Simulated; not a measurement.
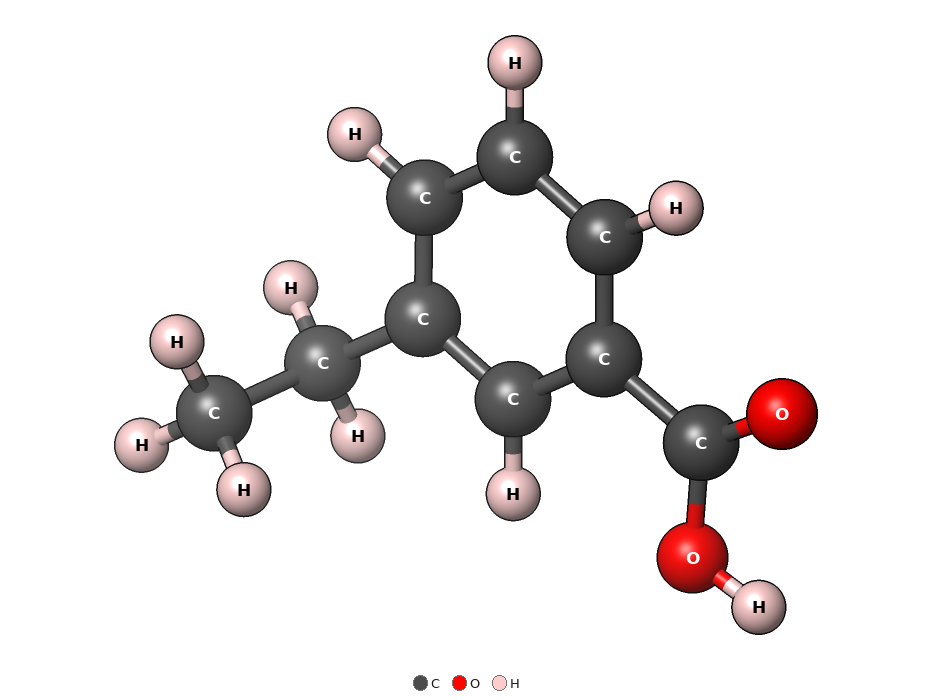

The structure as it stands in the input.

Input file:

```yaml
crystal:
  periodic: [false, false, false]
  atoms:
    - {symbol: C, position_ang: [-1.181840, 0.307160, -2.664370]}
    - {symbol: C, position_ang: [-1.496230, 0.958630, -1.316010]}
    - {symbol: C, position_ang: [-0.817200, 0.213560, -0.202810]}
    - {symbol: C, position_ang: [-1.455510, -0.843590, 0.436380]}
    - {symbol: C, position_ang: [-0.820060, -1.559800, 1.437700]}
    - {symbol: C, position_ang: [0.467000, -1.229610, 1.813510]}
    - {symbol: C, position_ang: [1.120670, -0.174640, 1.179840]}
    - {symbol: C, position_ang: [2.496260, 0.158440, 1.603460]}
    - {symbol: O, position_ang: [3.113740, -0.425220, 2.460600]}
    - {symbol: O, position_ang: [3.028390, 1.198340, 0.937570]}
    - {symbol: C, position_ang: [0.476640, 0.540350, 0.174670]}
    - {symbol: H, position_ang: [-1.674470, 0.846250, -3.470090]}
    - {symbol: H, position_ang: [-0.109670, 0.313200, -2.846420]}
    - {symbol: H, position_ang: [-1.524900, -0.724930, -2.675970]}
    - {symbol: H, position_ang: [-1.153480, 1.994920, -1.329270]}
    - {symbol: H, position_ang: [-2.576560, 0.957280, -1.158480]}
    - {symbol: H, position_ang: [-2.463650, -1.105690, 0.147860]}
    - {symbol: H, position_ang: [-1.332840, -2.375750, 1.924860]}
    - {symbol: H, position_ang: [0.985510, -1.768380, 2.591550]}
    - {symbol: H, position_ang: [3.926100, 1.363170, 1.263950]}
    - {symbol: H, position_ang: [0.992100, 1.356310, -0.308520]}
basis:
  gaussian: {orbitals: def2-SVP}
hamiltonian: {xc: pbe, dispersion: d4}
relax: {f_tol: 0.03, max_steps: 200}
```

Command:

```sh
dft run in.yaml --threads 4 --pin off --events-out ev --progress --plain --max-ram 66560MiB --backend cuda --devices 0, --max-vram 37GiB
```

What the program printed (its end):

```
mean field -13564.58121013 eV, -498.4891650687 hartree, gradient 2.5e-5 eV, S^2 0.000000; 1 other end points of the search recorded, 0 dependent functions left out
the calculation of the forces begins
reference -13564.58125222 eV, -498.4891666155 hartree; 40, 40 occupied and 164, 164 virtual orbitals, 2288 factors
Total energy: -13565.17392401 eV, -498.5109469023 hartree
Atom 0 at    -1.215399     0.322099    -2.714721 Å, force    -0.002619     0.001740    -0.005695 eV/Å
Atom 1 at    -1.505415     0.951371    -1.343465 Å, force     0.002467    -0.002526     0.002967 eV/Å
Atom 2 at    -0.824677     0.214777    -0.211228 Å, force    -0.001454     0.003333     0.003954 eV/Å
Atom 3 at    -1.464274    -0.855954     0.446727 Å, force    -0.000607    -0.000674    -0.002193 eV/Å
Atom 4 at    -0.817099    -1.574486     1.464689 Å, force    -0.000133    -0.000508     0.001033 eV/Å
Atom 5 at     0.486413    -1.235306     1.842886 Å, force     0.001443    -0.000539     0.000130 eV/Å
Atom 6 at     1.142134    -0.168850     1.197025 Å, force     0.007308     0.003594     0.006377 eV/Å
Atom 7 at     2.529224     0.164049     1.633935 Å, force    -0.010258    -0.007853    -0.019024 eV/Å
Atom 8 at     3.146272    -0.425226     2.505820 Å, force     0.004153     0.004697     0.007020 eV/Å
Atom 9 at     3.062236     1.213192     0.950492 Å, force     0.001772    -0.002235     0.007046 eV/Å
Atom 10 at     0.485912     0.547048     0.177130 Å, force    -0.000563     0.002347    -0.001114 eV/Å
Atom 11 at    -1.723100     0.878835    -3.528340 Å, force    -0.000251    -0.000200    -0.002349 eV/Å
Atom 12 at    -0.127356     0.318893    -2.929740 Å, force     0.001107     0.000380     0.000581 eV/Å
Atom 13 at    -1.562277    -0.730725    -2.752580 Å, force    -0.000671    -0.000932     0.000853 eV/Å
Atom 14 at    -1.173251     2.011017    -1.344494 Å, force     0.000865     0.000258    -0.000714 eV/Å
Atom 15 at    -2.601733     0.967031    -1.166704 Å, force    -0.000544    -0.000214    -0.000211 eV/Å
Atom 16 at    -2.492538    -1.126857     0.156814 Å, force    -0.001389    -0.000091     0.000207 eV/Å
Atom 17 at    -1.338623    -2.402846     1.967821 Å, force    -0.000173    -0.001723    -0.000006 eV/Å
Atom 18 at     1.020990    -1.775542     2.637613 Å, force    -0.000022    -0.000429     0.001452 eV/Å
Atom 19 at     3.961842     1.328082     1.325010 Å, force    -0.000872     0.000512    -0.000429 eV/Å
Atom 20 at     1.010718     1.379396    -0.314680 Å, force     0.000442     0.001062     0.000114 eV/Å
Dipole moment:    -0.261241     0.179188    -0.339011 e Å
```

Time and hardware: the run behind this (21 atoms in its input) needed 20 s of wall time on one NVIDIA H100 GPU, with 4 threads of AMD EPYC 7R13. The host and GPU were shared, and the program was a development build.
